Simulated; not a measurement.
# the adsorbate over LaGa2 (100): the energy landscape, part 2 of 4

The task, for LaGa2: lift an adatom of H off its best place.

DFT PBEsol, scalar-relativistic, plane waves, PAW.

## (4) H moved by -0.30 Å along the normal

Input file input.yaml:

```yaml
crystal:
  lattice:
    - [4.273189694, 0.0, 0.0]
    - [0.0, 4.3800531563, 0.0]
    - [0.0, 0.0, 25.1678180503]
  atoms:
    - { symbol: Ga, position: [0.0, 0.5, 0.337732893] }
    - { symbol: La, position: [0.5, 0.0, 0.3867464232] }
    - { symbol: Ga, position: [0.0, 0.5, 0.4357599534] }
    - { symbol: Ga, position: [0.5, 0.5, 0.4861676221] }
    - { symbol: La, position: [0.0, 0.0, 0.5361920898] }
    - { symbol: Ga, position: [0.5, 0.5, 0.5853861023] }
    - { symbol: H, position: [0.5, 1.0, 0.5726443629] }
basis:
  ecutwfc: 420
kpoints:
  mp_grid: { grid: [7, 7, 1] }
hamiltonian:
  xc: pbesol
scf:
  occupations: { method: gaussian, width: 0.1 }
output:
  forces: true
  eigenvalues: true
  write_density: true
  write_potential: true
  elf: true
  volumetric_format: npy
efield:
  axis: 3
  dipole_correction: true
  ramp_width: 0.04
```

Run with:

```console
$ dft run input.yaml --threads 2 --pin off --max-ram 5632MiB --backend cpu --events-out ev --progress --plain --runs-dir out
```

The program printed:

```text
Warning: RAYON_NUM_THREADS=2 ignored (pool sized by the plan → 2); use --threads N
[... 8 set-up lines as earlier in the session ...]
Crystal: 7 atoms, lattice volume = 471.061 Å³
Basis set: ecut = 420 eV, 9217 PW (Γ), exchange–correlation on 60×60×360 points (8 copies of the dense FFT grid, shifted against one another)
Bands: 45, of which v1, the nominal top of the filled ones, is band 38 counted from 1 (37 counted from 0)
[... 2 set-up lines as earlier in the session ...]
k-points: 16 of 49
[... 12 set-up lines as earlier in the session ...]
SCF iter   1: F=—  HF=-27312.127528 eV  |F-HF|=—  |Δ(HF+E_count)|=         —  Δρ=2.34e-3  dr2=6.24e-2  ethr=1.77e-3  p=0.039 e·Å  D=1.49e-2 V/Å  ΔV_dip=-0.38 eV  dr2_dipole=1.43e-2  V_vac-E_F(+/−)=4.20/4.57 eV  ⟨swp⟩=6.8  Hψ=3085  notcnv=0
efield: sawtooth ramp at fractional position 0.9416 (placed from the atoms, in the widest stretch of the axis that holds none; the zero of the levels goes with the place), width 0.0400; the density the first Hamiltonian is built on has a dipole p = 0.039 e·Å; the dipole correction subtracts the counter field D = 1.49e-2 V/Å, which shifts the + side's vacuum level by -0.38 eV against the − side's; the planar-averaged density in the ramp window peaks in size at 3.9e-6 e/Å³
preconditioner: auto → LDOS  [metal: Δε(μ)=0.010 eV  Ē_g=13.062 eV  σ=0.100 eV  W_gap=0.06  n_scr=60 (ndim 8)  ℏωp=14.4 eV  f_vac=0.619  D(μ)=5.55/eV (n_scr^D=16)  β→1.0]
SCF iter   2: F=—  HF=-27312.123736 eV  |F-HF|=—  |Δ(HF+E_count)|=   3.79e-3  Δρ=1.22e-3  dr2=1.87e-2  ethr=8.32e-5  p=0.023 e·Å  D=8.93e-3 V/Å  ΔV_dip=-0.22 eV  dr2_dipole=5.23e-3  V_vac-E_F(+/−)=4.37/4.59 eV  ⟨swp⟩=2.7  Hψ=1540  notcnv=0  defer=29
SCF iter   3: F=—  HF=-27312.123556 eV  |F-HF|=—  |Δ(HF+E_count)|=   1.80e-4  Δρ=1.05e-3  dr2=4.17e-3  ethr=2.49e-5  p=0.021 e·Å  D=8.01e-3 V/Å  ΔV_dip=-0.20 eV  dr2_dipole=4.35e-4  V_vac-E_F(+/−)=4.37/4.57 eV  ⟨swp⟩=2.6  Hψ=1327  notcnv=0  defer=29
SCF iter   4: F=—  HF=-27312.120530 eV  |F-HF|=—  |Δ(HF+E_count)|=   3.03e-3  Δρ=2.47e-4  dr2=5.44e-4  ethr=5.56e-6  p=0.019 e·Å  D=7.32e-3 V/Å  ΔV_dip=-0.18 eV  dr2_dipole=1.38e-4  V_vac-E_F(+/−)=4.39/4.57 eV  ⟨swp⟩=2.0  Hψ=1234  notcnv=0  defer=29
SCF iter   5: F=—  HF=-27312.120442 eV  |F-HF|=—  |Δ(HF+E_count)|=   8.82e-5  Δρ=6.05e-5  dr2=3.94e-5  ethr=7.25e-7  p=0.019 e·Å  D=7.12e-3 V/Å  ΔV_dip=-0.18 eV  dr2_dipole=1.04e-5  V_vac-E_F(+/−)=4.39/4.57 eV  ⟨swp⟩=2.0  Hψ=1191  notcnv=0  defer=29
SCF iter   6: F=—  HF=-27312.120411 eV  |F-HF|=—  |Δ(HF+E_count)|=   3.11e-5  Δρ=1.78e-5  dr2=2.88e-6  ethr=5.25e-8  p=0.018 e·Å  D=7.11e-3 V/Å  ΔV_dip=-0.18 eV  dr2_dipole=4.02e-7  V_vac-E_F(+/−)=4.39/4.57 eV  ⟨swp⟩=2.2  Hψ=1285  notcnv=0  defer=27
SCF iter   7: F=—  HF=-27312.120411 eV  |F-HF|=—  |Δ(HF+E_count)|=   6.34e-7  Δρ=8.27e-6  dr2=5.36e-7  ethr=3.84e-9  p=0.018 e·Å  D=7.10e-3 V/Å  ΔV_dip=-0.18 eV  dr2_dipole=5.11e-8  V_vac-E_F(+/−)=4.39/4.57 eV  ⟨swp⟩=2.1  Hψ=1180  notcnv=0  defer=27
SCF iter   8: F=-27312.120411 eV  HF=-27312.120411 eV  |F-HF|=1.12e-7  |Δ(HF+E_count)|=   8.35e-8  Δρ=2.98e-6  dr2=6.42e-8  ethr=1.33e-10  p=0.018 e·Å  D=7.10e-3 V/Å  ΔV_dip=-0.18 eV  dr2_dipole=6.73e-13  V_vac-E_F(+/−)=4.39/4.57 eV  ⟨swp⟩=25.2  Hψ=6824  notcnv=0
SCF 1 converged in 8 iterations: F = -27312.120411 eV  dr2 = 6.42e-8
WARN: The input density's exchange-correlation potential varies sharply where the density is thin. Do not read a vacuum level from v_tot or v_xc, or from such a field of the output density. On a cell that repeats whose density bears no net charge and no dipole along the vacuum's axis use v_es (v_loc + v_h of the components); under efield.dipole_correction with no amplitude use v_es + v_field, which holds any external_charges[].barrier, or the levels of the report's work_function block, which leave it out; under a non-zero efield.amplitude the vacuum is tilted and has no level; on a cell that repeats and bears such a dipole with no correction it is tilted too, and efield.dipole_correction with no amplitude gives each side of its ramp a level where efield: is served; in a cell that repeats whose density bears a net charge (total_charge, or a fill off its count) it is curved and has none; of a slab under crystal.periodic whose density bears no net charge use v_es, which has a level on each side, short of where the two are joined; of another it falls or rises all the way out and has none; of a slab beside external_charges read slab_vacuum_level instead, which it has where they leave it neutral. The grid or the basis barely resolves most such structure, and the values can differ between equally converged runs; as a rule a tighter scf.convergence.dr2_threshold does not remove it. Where the density itself ripples (under the LDA too) a higher basis.ecutwfc lessens it. The files hold the spikes' plane waves up to the density's cutoff. Files: v_tot and the like, and their columns of v_z.tsv (output.write_potential); v_xc and the like, and their columns of v_comp_z.tsv (output.write_potential_components); where files of the output density stand in their place, no point of their own thin density is over the threshold below, and this is of outcome.potential() and, of a run that writes arrays (npy), the arrays of these names. Measured: with its Gaussian average of σ = 0.25 Å subtracted twice, the exchange-correlation potential is over 0.1 eV at 260 of the grid points where the equally averaged density (valence and model cores) is under 1e-3 e/Å³, and 0.156 eV at the most among them, at an averaged density of 5.1e-7 e/Å³. See output.write_potential in the manual, Limitations
SCF converged after 8 iterations
Free energy (F): -27312.120411 eV
Harris-Foulkes:  -27312.120411 eV  (|F-HF|=1.12e-7)
Internal energy: -27312.092870 eV  (E = F + TS)
E sigma→0 (E₀):  -27312.106641 eV
Entropy (-TS):   -0.027541 eV (-3.934 meV/atom)
Fermi energy:    0.151009 eV
Dipole field:    D = 0.007104 V/Å  (p = 0.018495 e·Å, saw-weighted, corrected)
Work function:   Φ+ = 4.3915 eV   Φ− = 4.5703 eV
Levels:          The Fermi level and band energies are counted from a zero that moves with the ramp; work functions are not
--- Per-component energies (eV) ---
  E_band       = -949.206020
  E_kinetic    = 856.028297
  E_local      = -64467.688249  (includes V_loc(G=0)·N_el)
  E_nonlocal   = 1886.758137
  E_hartree    = 31531.972627
  E_xc         = -559.007919
  E_vxc        = -536.805363  (∫ρ·V_xc dr)
  E_paw        = -18441.563878  (= ΣΔE_a)
  E_vpaw       = -1751.470286  (= ΣTr[D̂ρ^β])
  E_aug_tail   = -0.001479  (compensation charges beyond the density's cutoff)
  E_efield     = 0.000066  (sawtooth field / dipole correction)
  E_vefield    = -0.016607  (∫n·V_field dr)
  E_ewald      = 21877.618598
  E_core_change = 3.790930  (= ΣΔE_core)
  E_smearing   = -0.027541  (= −TS)
  E_closure    = 0.000000  (closes the sum)
  Σ components = -27312.120411   (vs F -27312.120411, Δ=0.00e0)
--- Forces (eV/Å), atoms counted from 1 ---
  atom   1  Ga    -0.00000000     0.00000000    -0.19222336
  atom   2  La     0.00000000     0.00000000    -0.09582311
  atom   3  Ga     0.00000000    -0.00000000     0.26533950
  atom   4  Ga    -0.00000000    -0.00000000    -0.43759196
  atom   5  La     0.00000000    -0.00000000     0.01488419
  atom   6  Ga     0.00000000    -0.00000000     0.11909943
  atom   7  H      0.00000000     0.00000000     0.32632828
  max |Σ_I F_I| component: 1.30e-5 eV/Å
--- Band table (eV; the first three rows and the last of 16) ---
  k-point 0: bands = ["-32.4837", "-32.3854", "-16.3284", "-16.1374", "-16.1057", "-16.0443", "-16.0310", "-15.9952", "-14.5589", "-14.4547", "-14.4505", "-14.4469", "-14.4435", "-14.4318", "-14.3326", "-14.2648", "-14.2506", "-14.2501", "-14.2243", "-14.2108", "-14.1910", "-14.0939", "-14.0757", "-14.0020", "-13.9449", "-13.9350", "-13.9283", "-13.9158", "-8.4592", "-7.0941", "-5.2478", "-2.5539", "-2.0321", "-0.5699", "-0.5694", "-0.3396", "0.0058", "0.9100", "1.2800", "1.2967", "1.3488", "1.4758", "1.8646", "1.9158", "2.0671"]
  k-point 1: bands = ["-32.4816", "-32.3832", "-16.3188", "-16.1578", "-16.1306", "-16.0939", "-16.0314", "-15.9931", "-14.5578", "-14.4547", "-14.4525", "-14.4496", "-14.4368", "-14.4311", "-14.3354", "-14.2690", "-14.2473", "-14.2442", "-14.2230", "-14.2111", "-14.1868", "-14.0968", "-14.0758", "-14.0039", "-13.9445", "-13.9337", "-13.9270", "-13.9161", "-8.2939", "-6.9305", "-5.2560", "-2.6778", "-2.2899", "-0.7902", "-0.6774", "-0.4202", "0.1352", "0.6126", "1.1750", "1.2149", "1.2711", "1.5893", "1.8939", "1.9873", "2.0732"]
  k-point 2: bands = ["-32.4769", "-32.3785", "-16.3018", "-16.2683", "-16.2003", "-16.1157", "-16.0324", "-15.9883", "-14.5553", "-14.4608", "-14.4580", "-14.4408", "-14.4303", "-14.4280", "-14.3404", "-14.2772", "-14.2412", "-14.2335", "-14.2201", "-14.2126", "-14.1751", "-14.1037", "-14.0758", "-14.0067", "-13.9447", "-13.9305", "-13.9234", "-13.9174", "-7.8949", "-6.4970", "-5.2394", "-3.6354", "-2.1902", "-1.5691", "-0.9702", "-0.1590", "0.0102", "0.6946", "0.6958", "1.2727", "1.5428", "1.5975", "1.9777", "2.0414", "2.0821"]
  k-point 15: bands = ["-32.4600", "-32.3581", "-16.3734", "-16.2966", "-16.2667", "-16.2341", "-16.1952", "-16.1111", "-14.5508", "-14.4560", "-14.4440", "-14.4345", "-14.4265", "-14.4214", "-14.3662", "-14.2983", "-14.2645", "-14.2397", "-14.2204", "-14.2178", "-14.1325", "-14.1066", "-14.0362", "-13.9844", "-13.9715", "-13.9552", "-13.8706", "-13.8445", "-6.9851", "-6.6220", "-4.5364", "-3.9906", "-3.5942", "-1.0880", "-0.7195", "-0.4976", "-0.4227", "-0.1520", "-0.0805", "0.1878", "1.9403", "1.9859", "2.0632", "2.1162", "2.1391"]
```

Wall time 45 s (2 threads of Arm Neoverse N1, shared host); peak memory 0.73 GiB.

From the log: work function 4.39 eV (top face), 4.57 eV (bottom face); dipole along +c 0.018 e·Å per cell.

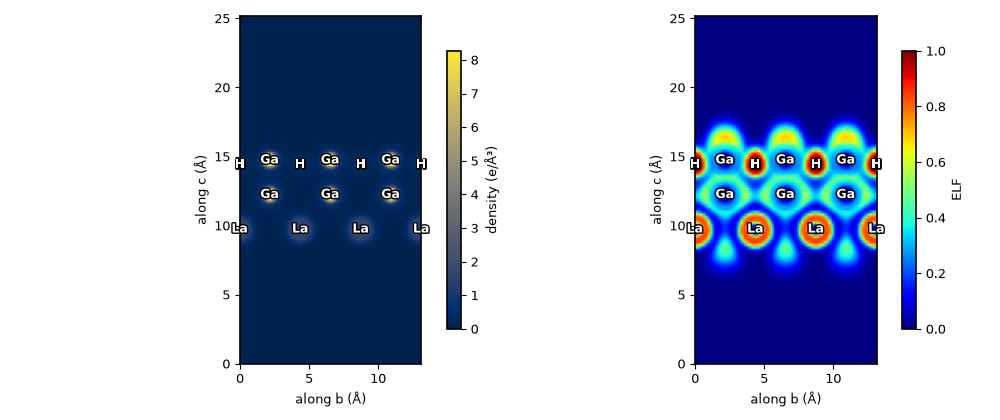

Density (left) and ELF (right) in a lattice plane of the grid's cell (edges 4.38 and 25.17 Å, at 0.500 of the third edge), which holds La and Ga and H. Only atoms in the plane are labelled; the density scale stops at 8.27 e/Å³. Both are smooth fields of the valence electrons: close to the nuclei they are not physical.

Maxima of ELF outside the ion cores: 1.00 at H; 0.70 beside Ga, off the lines to its neighbours, 1.6 Å from Ga; 0.55 outside the outer layer, 1.5 Å from Ga.

## (5) Variant: n_extra_bands 32

input.yaml, as its differences from that of step 4:

```diff
@@ -21,2 +21,3 @@
   occupations: { method: gaussian, width: 0.1 }
+  n_extra_bands: 32
 output:
@@ -24,6 +25,2 @@
   eigenvalues: true
-  write_density: true
-  write_potential: true
-  elf: true
-  volumetric_format: npy
 efield:
```

Run with:

```console
$ dft run input.yaml --threads 2 --pin off --max-ram 5632MiB --backend cpu --events-out ev --progress --plain --runs-dir out
```

The program printed (excerpt; [...] marks lines left out):

```text
Warning: RAYON_NUM_THREADS=2 ignored (pool sized by the plan → 2); use --threads N
scf.n_extra_bands = 32 over 38 filled bands (N_el = 75.0): the run solves 70 bands
[...]
[... 4 set-up lines as earlier in the session ...]
[...]
--- Forces (eV/Å), atoms counted from 1 ---
  atom   1  Ga    -0.00000000     0.00000000    -0.19221671
  atom   2  La    -0.00000000     0.00000000    -0.09580670
  atom   3  Ga    -0.00000000     0.00000000     0.26533863
  atom   4  Ga     0.00000000    -0.00000000    -0.43761296
  atom   5  La     0.00000000     0.00000000     0.01485812
  atom   6  Ga    -0.00000000    -0.00000000     0.11910801
  atom   7  H      0.00000000    -0.00000000     0.32633005
[...]
--- Band table (eV; the first three rows and the last of 16) ---
[...]
```

Wall time 41 s (2 threads of Arm Neoverse N1, shared host); peak memory 0.93 GiB.

```csv
run,ending,energy change,gap (eV),force (eV/Å),cycles,time
step 4,converged,0,0.00,0.44,8,45 s
variant,converged,0.0 meV/atom,0.00,0.44,8,41 s
```

Energy and cycle count are those of the reference, so the change (band count) left the result and the number of cycles as they were.

## (6) H moved by +0.70 Å along the normal

input.yaml, as its differences from that of step 4:

```diff
@@ -12,3 +12,3 @@
     - { symbol: Ga, position: [0.5, 0.5, 0.5853861023] }
-    - { symbol: H, position: [0.5, 1.0, 0.5726443629] }
+    - { symbol: H, position: [0.5, 1.0, 0.6123776445] }
 basis:
@@ -24,6 +24,2 @@
   eigenvalues: true
-  write_density: true
-  write_potential: true
-  elf: true
-  volumetric_format: npy
 efield:
```

Run with:

```console
$ dft run input.yaml --threads 2 --pin off --max-ram 5632MiB --backend cpu --events-out ev --progress --plain --runs-dir out
```

The program printed:

```text
Warning: RAYON_NUM_THREADS=2 ignored (pool sized by the plan → 2); use --threads N
[... 8 set-up lines as earlier in the session ...]
Crystal: 7 atoms, lattice volume = 471.061 Å³
Basis set: ecut = 420 eV, 9217 PW (Γ), exchange–correlation on 60×60×360 points (8 copies of the dense FFT grid, shifted against one another)
Bands: 45, of which v1, the nominal top of the filled ones, is band 38 counted from 1 (37 counted from 0)
[... 2 set-up lines as earlier in the session ...]
k-points: 16 of 49
[... 12 set-up lines as earlier in the session ...]
SCF iter   1: F=—  HF=-27311.855070 eV  |F-HF|=—  |Δ(HF+E_count)|=         —  Δρ=2.15e-3  dr2=6.81e-2  ethr=1.77e-3  p=0.026 e·Å  D=1.01e-2 V/Å  ΔV_dip=-0.25 eV  dr2_dipole=1.90e-2  V_vac-E_F(+/−)=4.31/4.56 eV  ⟨swp⟩=6.6  Hψ=2995  notcnv=0
efield: sawtooth ramp at fractional position 0.9551 (placed from the atoms, in the widest stretch of the axis that holds none; the zero of the levels goes with the place), width 0.0400; the density the first Hamiltonian is built on has a dipole p = 0.026 e·Å; the dipole correction subtracts the counter field D = 1.01e-2 V/Å, which shifts the + side's vacuum level by -0.25 eV against the − side's; the planar-averaged density in the ramp window peaks in size at 5.1e-6 e/Å³
preconditioner: auto → LDOS  [metal: Δε(μ)=0.012 eV  Ē_g=13.010 eV  σ=0.100 eV  W_gap=0.07  n_scr=60 (ndim 8)  ℏωp=14.4 eV  f_vac=0.613  D(μ)=5.63/eV (n_scr^D=18)  β→1.0]
SCF iter   2: F=—  HF=-27311.850662 eV  |F-HF|=—  |Δ(HF+E_count)|=   4.41e-3  Δρ=1.15e-3  dr2=9.47e-3  ethr=9.07e-5  p=0.007 e·Å  D=2.61e-3 V/Å  ΔV_dip=-0.07 eV  dr2_dipole=1.53e-3  V_vac-E_F(+/−)=4.51/4.57 eV  ⟨swp⟩=2.8  Hψ=1552  notcnv=0  defer=33
SCF iter   3: F=—  HF=-27311.851172 eV  |F-HF|=—  |Δ(HF+E_count)|=   5.10e-4  Δρ=1.12e-3  dr2=5.41e-3  ethr=1.26e-5  p=0.003 e·Å  D=1.00e-3 V/Å  ΔV_dip=-0.03 eV  dr2_dipole=5.06e-4  V_vac-E_F(+/−)=4.52/4.55 eV  ⟨swp⟩=2.3  Hψ=1382  notcnv=0  defer=33
SCF iter   4: F=—  HF=-27311.847545 eV  |F-HF|=—  |Δ(HF+E_count)|=   3.63e-3  Δρ=1.69e-4  dr2=3.89e-4  ethr=7.21e-6  p=0.001 e·Å  D=4.31e-4 V/Å  ΔV_dip=-0.01 eV  dr2_dipole=1.18e-4  V_vac-E_F(+/−)=4.54/4.55 eV  ⟨swp⟩=2.0  Hψ=1163  notcnv=0  defer=33
SCF iter   5: F=—  HF=-27311.847528 eV  |F-HF|=—  |Δ(HF+E_count)|=   1.61e-5  Δρ=5.01e-5  dr2=2.50e-5  ethr=5.19e-7  p=0.000 e·Å  D=9.16e-5 V/Å  ΔV_dip=-0.00 eV  dr2_dipole=4.59e-6  V_vac-E_F(+/−)=4.54/4.54 eV  ⟨swp⟩=2.0  Hψ=1201  notcnv=0  defer=33
SCF iter   6: F=—  HF=-27311.847496 eV  |F-HF|=—  |Δ(HF+E_count)|=   3.22e-5  Δρ=1.60e-5  dr2=4.00e-6  ethr=3.34e-8  p=0.000 e·Å  D=9.65e-5 V/Å  ΔV_dip=-0.00 eV  dr2_dipole=1.24e-6  V_vac-E_F(+/−)=4.54/4.54 eV  ⟨swp⟩=2.0  Hψ=1180  notcnv=0  defer=30
SCF iter   7: F=—  HF=-27311.847497 eV  |F-HF|=—  |Δ(HF+E_count)|=   8.29e-7  Δρ=8.26e-6  dr2=6.48e-7  ethr=5.34e-9  p=0.000 e·Å  D=7.94e-5 V/Å  ΔV_dip=-0.00 eV  dr2_dipole=1.26e-7  V_vac-E_F(+/−)=4.54/4.54 eV  ⟨swp⟩=2.0  Hψ=1237  notcnv=0  defer=30
SCF iter   8: F=-27311.847497 eV  HF=-27311.847497 eV  |F-HF|=8.71e-8  |Δ(HF+E_count)|=   1.67e-7  Δρ=4.07e-6  dr2=8.59e-8  ethr=1.33e-10  p=0.000 e·Å  D=7.70e-5 V/Å  ΔV_dip=-0.00 eV  dr2_dipole=1.19e-9  V_vac-E_F(+/−)=4.54/4.54 eV  ⟨swp⟩=18.3  Hψ=4191  notcnv=0
SCF 1 converged in 8 iterations: F = -27311.847497 eV  dr2 = 8.59e-8
SCF converged after 8 iterations
Free energy (F): -27311.847497 eV
Harris-Foulkes:  -27311.847497 eV  (|F-HF|=8.71e-8)
Internal energy: -27311.820053 eV  (E = F + TS)
E sigma→0 (E₀):  -27311.833775 eV
Entropy (-TS):   -0.027445 eV (-3.921 meV/atom)
Fermi energy:    0.124370 eV
Dipole field:    D = 0.000047 V/Å  (p = 0.000122 e·Å, saw-weighted, corrected)
Work function:   Φ+ = 4.5390 eV   Φ− = 4.5402 eV
Levels:          The Fermi level and band energies are counted from a zero that moves with the ramp; work functions are not
--- Per-component energies (eV) ---
  E_band       = -953.040204
  E_kinetic    = 852.626667
  E_local      = -64062.027529  (includes V_loc(G=0)·N_el)
  E_nonlocal   = 1886.832369
  E_hartree    = 31328.535330
  E_xc         = -557.421199
  E_vxc        = -534.765931  (∫ρ·V_xc dr)
  E_paw        = -18442.201146  (= ΣΔE_a)
  E_vpaw       = -1752.803026  (= ΣTr[D̂ρ^β])
  E_aug_tail   = -0.001360  (compensation charges beyond the density's cutoff)
  E_efield     = 0.000000  (sawtooth field / dipole correction)
  E_vefield    = 0.001032  (∫n·V_field dr)
  E_ewald      = 21678.045886
  E_core_change = 3.790930  (= ΣΔE_core)
  E_smearing   = -0.027445  (= −TS)
  E_closure    = -0.000000  (closes the sum)
  Σ components = -27311.847497   (vs F -27311.847497, Δ=0.00e0)
--- Forces (eV/Å), atoms counted from 1 ---
  atom   1  Ga    -0.00000000    -0.00000000    -0.15213113
  atom   2  La     0.00000000     0.00000000    -0.00375849
  atom   3  Ga     0.00000000    -0.00000000     0.24988975
  atom   4  Ga     0.00000000    -0.00000000    -0.14678252
  atom   5  La     0.00000000     0.00000000     0.57114657
  atom   6  Ga     0.00000000    -0.00000000     0.41084330
  atom   7  H     -0.00000000    -0.00000000    -0.92921319
  max |Σ_I F_I| component: 5.72e-6 eV/Å
--- Band table (eV; the first three rows and the last of 16) ---
  k-point 0: bands = ["-32.6226", "-32.5396", "-16.4549", "-16.2604", "-16.2278", "-16.1984", "-16.1494", "-16.0720", "-14.6394", "-14.5293", "-14.5244", "-14.5139", "-14.5118", "-14.4645", "-14.3810", "-14.2963", "-14.2945", "-14.2763", "-14.2544", "-14.2434", "-14.2416", "-14.1518", "-14.1271", "-14.0505", "-13.9955", "-13.9878", "-13.9747", "-13.9693", "-8.4076", "-6.9314", "-5.2843", "-3.0173", "-1.2295", "-0.6321", "-0.4154", "-0.3824", "0.0150", "0.9191", "1.2468", "1.2538", "1.2632", "1.4175", "1.6609", "1.8133", "1.9413"]
  k-point 1: bands = ["-32.6205", "-32.5375", "-16.4454", "-16.2793", "-16.2535", "-16.1988", "-16.1977", "-16.0706", "-14.6386", "-14.5347", "-14.5291", "-14.5078", "-14.5064", "-14.4639", "-14.3831", "-14.2992", "-14.2928", "-14.2703", "-14.2528", "-14.2438", "-14.2385", "-14.1544", "-14.1277", "-14.0520", "-13.9947", "-13.9866", "-13.9739", "-13.9696", "-8.2535", "-6.7641", "-5.2756", "-2.9749", "-1.5252", "-0.8900", "-0.7397", "-0.4055", "0.0752", "0.5460", "1.0900", "1.1457", "1.2318", "1.5079", "1.7084", "1.8689", "1.9410"]
  k-point 2: bands = ["-32.6159", "-32.5328", "-16.4267", "-16.3888", "-16.3046", "-16.2401", "-16.1962", "-16.0673", "-14.6370", "-14.5407", "-14.5372", "-14.5003", "-14.4959", "-14.4627", "-14.3868", "-14.3068", "-14.2877", "-14.2603", "-14.2493", "-14.2453", "-14.2280", "-14.1605", "-14.1283", "-14.0542", "-13.9941", "-13.9833", "-13.9714", "-13.9708", "-7.8921", "-6.3300", "-5.2179", "-3.1328", "-2.1992", "-1.6650", "-1.0291", "-0.3666", "-0.0841", "0.5999", "0.6473", "1.2152", "1.3308", "1.5121", "1.7804", "1.9232", "1.9304"]
  k-point 15: bands = ["-32.5986", "-32.5167", "-16.4486", "-16.4154", "-16.3662", "-16.3385", "-16.2726", "-16.2517", "-14.6334", "-14.5326", "-14.5243", "-14.5014", "-14.4884", "-14.4645", "-14.4123", "-14.3570", "-14.2956", "-14.2658", "-14.2459", "-14.2414", "-14.1849", "-14.1553", "-14.0960", "-14.0255", "-14.0250", "-14.0045", "-13.9235", "-13.8977", "-7.0117", "-6.6438", "-4.5434", "-3.9469", "-3.4070", "-1.1609", "-0.7665", "-0.5837", "-0.4523", "-0.1921", "-0.1227", "0.1336", "1.7826", "1.8377", "1.9208", "1.9460", "2.0064"]
```

Wall time 32 s (2 threads of Arm Neoverse N1, shared host); peak memory 0.73 GiB.

Read from this run: work function 4.54 eV.

[end of part 2 of 4]
